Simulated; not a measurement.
# Na2CdH4: what a guessed cell relaxes into

Aim: relax a trial structure of Na2CdH4 and see where it ends.

Method: DFT PBE, scalar-relativistic, plane waves, PAW.

### Step 1. The structure to begin with

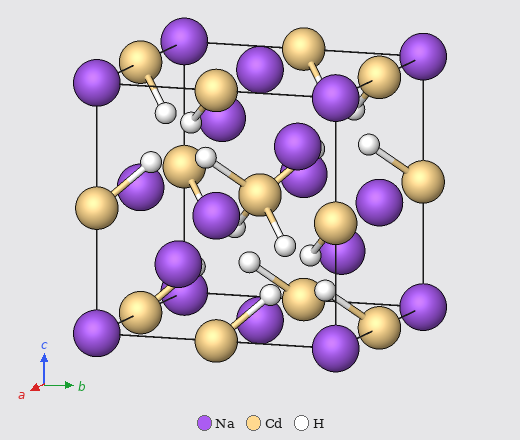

Start, viewed slightly off an axis; sodium purple, cadmium orange, hydrogen white. Atoms on the faces are drawn again on the opposite ones. The cell drawn here is the conventional one.

As a file:

```xyz
7
Lattice="0.0000 3.4763 3.4763 3.4763 0.0000 3.4763 3.4763 3.4763 0.0000" Properties=species:S:1:pos:R:3 pbc="T T T"
Na    1.7382    1.7382    1.7382
Na    0.0000    0.0000    0.0000
Cd    3.4763    3.4763    3.4763
H     4.6314    4.6314    4.6314
H     2.3212    2.3212    4.6314
H     2.3212    4.6314    2.3212
H     4.6314    2.3212    2.3212
```

A structure generator made this guess: random cell by space group and Wyckoff sites (F-43m, No. 216). The dimensions are guesses.

### Step 2. Probe: one point on a coarse mesh

input.yaml

```yaml
crystal:
  lattice:
    - [0.0, 3.47631688, 3.47631688]
    - [3.47631688, 0.0, 3.47631688]
    - [3.47631688, 3.47631688, 0.0]
  atoms:
    - { symbol: Na, position: [0.25, 0.25, 0.25] }
    - { symbol: Na, position: [0.0, 0.0, 0.0] }
    - { symbol: Cd, position: [0.5, 0.5, 0.5] }
    - { symbol: H, position: [0.6661411, 0.6661411, 0.6661411] }
    - { symbol: H, position: [0.6661411, 0.6661411, 0.00157669] }
    - { symbol: H, position: [0.6661411, 0.00157669, 0.6661411] }
    - { symbol: H, position: [0.00157669, 0.6661411, 0.6661411] }
basis:
  ecutwfc: 420
kpoints:
  mp_grid: { grid: [4, 4, 4] }
hamiltonian:
  xc: pbe
scf:
  occupations: { method: gaussian, width: 0.1 }
  lower_state_search: "off"
output:
  forces: true
  stress: true
  eigenvalues: true
```

On the command line:

```
$ dft run input.yaml --threads 1 --pin off --max-ram 2048MiB --backend cpu --events-out ev --progress --plain --runs-dir out
```

The log of the run, shortened:

```text
[...]
SCF converged after 6 iterations
Free energy (F): -11288.438981 eV
[...]
E sigma→0 (E₀):  -11288.438811 eV
Entropy (-TS):   -0.000340 eV (-0.049 meV/atom)
Fermi energy:    5.691350 eV
[...]
--- Forces (eV/Å), atoms counted from 1 ---
  atom   1  Na     0.00000000    -0.00000000     0.00000000
  atom   2  Na    -0.00000000    -0.00000000     0.00000000
  atom   3  Cd     0.00000000    -0.00000000     0.00000000
  atom   4  H     -0.87179687    -0.87179687    -0.87179687
  atom   5  H      0.87179687     0.87179687    -0.87179687
  atom   6  H      0.87179687    -0.87179687     0.87179687
  atom   7  H     -0.87179687     0.87179687     0.87179687
[...]
--- Stress (GPa, compression-positive) ---
        0.261553      -0.000000       0.000000
       -0.000000       0.261553       0.000000
       -0.000000       0.000000       0.261553
  P = ⅓ Tr σ = 0.2616 GPa (2.616 kbar)
--- Band table (eV; the first three rows and the last of 8) ---
  k-point 0: bands = ["-96.6111", "-57.6483", "-57.6483", "-57.6483", "-47.2617", "-47.1754", "-19.1963", "-19.1963", "-19.1963", "-19.0818", "-19.0818", "-19.0818", "-2.6659", "-2.6659", "-2.6659", "-2.4686", "-2.4539", "-2.4539", "5.5281", "5.5281", "5.5281", "5.8229", "9.5000", [...]
[...]
```

It took 1.9 s on 1 thread of Arm Neoverse V1, shared host; peak memory 0.31 GiB.

Read-out: pressure 0.3 GPa, largest force 1.51 eV/Å, gap on this mesh 0.29 eV. A cheap, loose relaxation comes first.

[end of part 1 of 3]
